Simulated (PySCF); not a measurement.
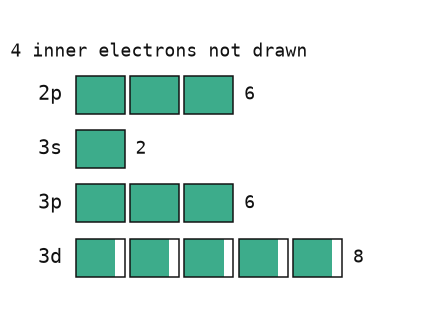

Fig. 1: The outer shells of the nominal configuration: a box for each of the 2l + 1 orbitals, shaded by the share of the shell that is filled, with the electron count at the right.

**Atomic calculation for Fe**

Fe, configuration 1s2 2s2 2p6 3s2 3p6 3d8, multiplicity 3. Computed at this level: unrestricted TPSSh, x2c-TZVPPall, spin-free X2C-1e, Gaussian nucleus (PySCF).

**Input**
```python
from pyscf import gto, scf, dft, mp, cc
import basis_set_exchange as bse
mol = gto.M(atom="Fe 0 0 0", charge=0, spin=2, symmetry="D2h",
            basis=gto.basis.parse(bse.get_basis("x2c-TZVPPall", elements=["Fe"], fmt="nwchem")),
            nucmod="G")
mf = dft.UKS(mol, xc="TPSSH").sfx2c1e()
mf.irrep_nelec = {'Ag': (5, 3), 'B1g': (1, 1), 'B2g': (1, 1), 'B3g': (1, 1), 'B1u': (2, 2), 'B2u': (2, 2), 'B3u': (2, 2)}
mf.kernel()
```

The script is an equivalent of what the driver set up; the driver started from orbitals of its own, so the log can be shorter than this script's would be, and it computed the properties (radii, ⟨L²⟩, response) afterwards. It held the occupations shell by shell, which the script's counts by irreducible representation don't always enforce.

**The program's output (extracts)**
```
damping factor = 0
level_shift factor = 0
DIIS = <class 'pyscf.scf.diis.CDIIS'>
diis_start_cycle = 1
diis_space = 10
diis_damp = 0
SCF conv_tol = 1e-09
SCF conv_tol_grad = None
number electrons alpha = 14  beta = 12
XC functionals = TPSSH
    V. N. Staroverov, G. E. Scuseria, J. Tao, and J. P. Perdew.,  J. Chem. Phys. 119, 12129 (2003)
cycle= 1 E= -1272.42604486425  delta_E= 0.0331  |g|= 0.43  |ddm|= 0.305
cycle= 2 E= -1272.02826970194  delta_E= 0.398  |g|= 1.44  |ddm|= 0.646
cycle= 3 E= -1272.46573714065  delta_E= -0.437  |g|= 0.197  |ddm|= 0.393
cycle= 4 E= -1272.47652517528  delta_E= -0.0108  |g|= 0.0154  |ddm|= 0.0903
cycle= 5 E= -1272.47661822568  delta_E= -9.31e-05  |g|= 0.00174  |ddm|= 0.0134
cycle= 6 E= -1272.47662216207  delta_E= -3.94e-06  |g|= 0.000737  |ddm|= 0.00396
cycle= 7 E= -1272.47662234421  delta_E= -1.82e-07  |g|= 9.9e-05  |ddm|= 0.000979
cycle= 8 E= -1272.4766229356  delta_E= -5.91e-07  |g|= 0.000273  |ddm|= 0.00433
cycle= 9 E= -1272.47662230196  delta_E= 6.34e-07  |g|= 4.67e-06  |ddm|= 0.00344
cycle= 10 E= -1272.47662231031  delta_E= -8.35e-09  |g|= 3.07e-05  |ddm|= 0.000405
cycle= 11 E= -1272.47662230199  delta_E= 8.33e-09  |g|= 1.8e-06  |ddm|= 0.000411
cycle= 12 E= -1272.47662230197  delta_E= 2.07e-11  |g|= 5.44e-07  |ddm|= 2.85e-05
converged SCF energy = -1272.47662230197  <S^2> = 2.0087869  2S+1 = 3.0058522
```

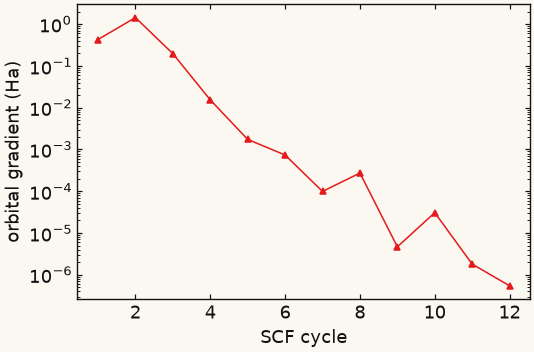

Fig. 2: Convergence: orbital gradient against the SCF cycle. The residual falls unevenly and jumps up by a factor of two or more 3 times on the way down. It goes from 0.43 to 5.4×10⁻⁷ in 12 steps.

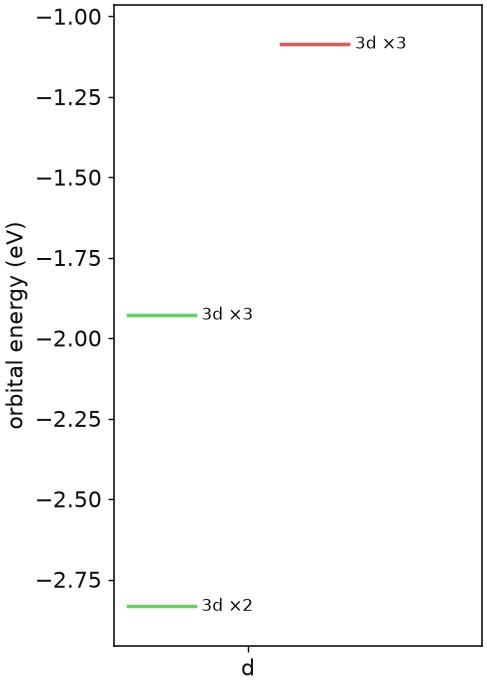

Fig. 3: Orbital energies of the mean field, from the top down to −2.83 eV, by angular momentum, α spin at the left of each column and β at the right; ×n counts the orbitals under one label. Empty levels that the record names by l alone aren't drawn. The highest filled orbital is 3d β at −1.09 eV, the lowest empty one s α at −2.86 eV.

**Summary**

```
      quantity                      value
       outcome                  converged
  total energy         −1272.4766 hartree
          ⟨S²⟩                      2.009
          ⟨L²⟩                      12.06
SCF iterations                         12
      hardware  1 CPU thread, shared host
      CPU time    6.7 s (integrals apart)
```

**Remarks**

The driver held the occupations shell by shell, and empty s levels lie below the filled 3d. The script shown fixes the counts by irreducible representation only, so by itself it can fall to another configuration. This is not the ground configuration of the species.
